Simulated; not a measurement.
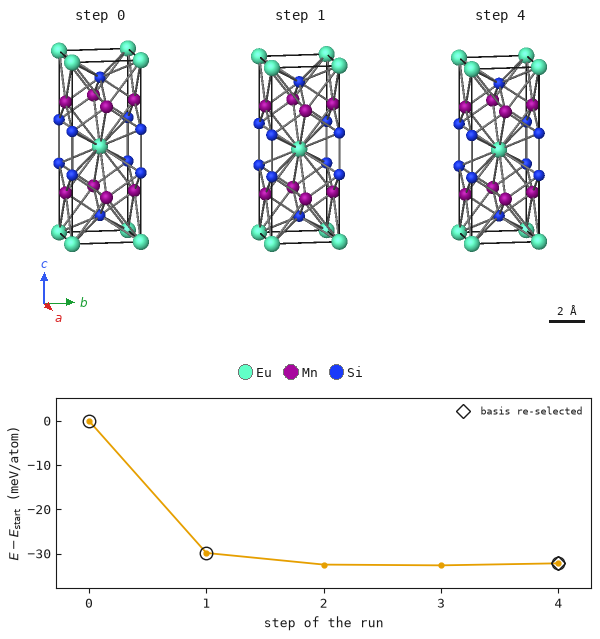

Frames of a relaxation of a crystal of EuMn$_{2}$Si$_{2}$ (a generated structure, set up in I4/mmm), marked on the history of the run. A ball-and-stick model of the conventional cell (2 times the calculation's cell), seen slightly off an axis. Lengths and directions refer to the drawn axes.

All numbers below come from DFT, PAW plane waves, PBE. Set-up: plane-wave cutoff 420 eV; k-point mesh 5 × 5 × 5; occupations fermi dirac; smearing width 0.1 eV; collinear spin; cell and atoms relaxed; at most 40 steps.

> What happens along the run?

The energy falls by 32.2 meV per atom in 3 accepted moves (4 points after the start). The largest force component goes from 0.14 to 0.0067 eV/Å. The pressure goes from −6.01 to 0.01 GPa. At 1 point the geometry stayed and the basis and grid were re-selected for the new cell (energy shift of 0.5 meV per atom at most each time). The largest moves relative to the cell, 0.007 Å, are those of Si atoms. Mn and Eu stay in place. Cell: a = b 4.115 → 4.020 Å (−2.3 %), c 10.839 → 10.424 Å (−3.8 %). Volume −8.2 %. Near-neighbour distances that change, for instance: Eu–Mn 3.402 → 3.291 Å, Si–Si 2.601 → 2.516 Å, Eu–Si 3.187 → 3.109 Å, Mn–Si 2.494 → 2.420 Å. The space group stays I4/mmm (No. 139). The run may lie on a higher electronic state than the lowest, so the end point isn't shown to be the ground-state structure. The run took 52 s on 1 thread of AMD EPYC 9R45 96-Core Processor (Zen 5) (shared host), peak memory 0.49 GiB. From step 0 to 1: Si atoms move most (0.02 Å), volume −6.6 %, energy −29.9 meV per atom. From step 1 to 4: Si atoms move most (0.02 Å), volume −1.7 %, energy −2.3 meV per atom.

Limits of the set-up: 4f states are treated without a Hubbard U.
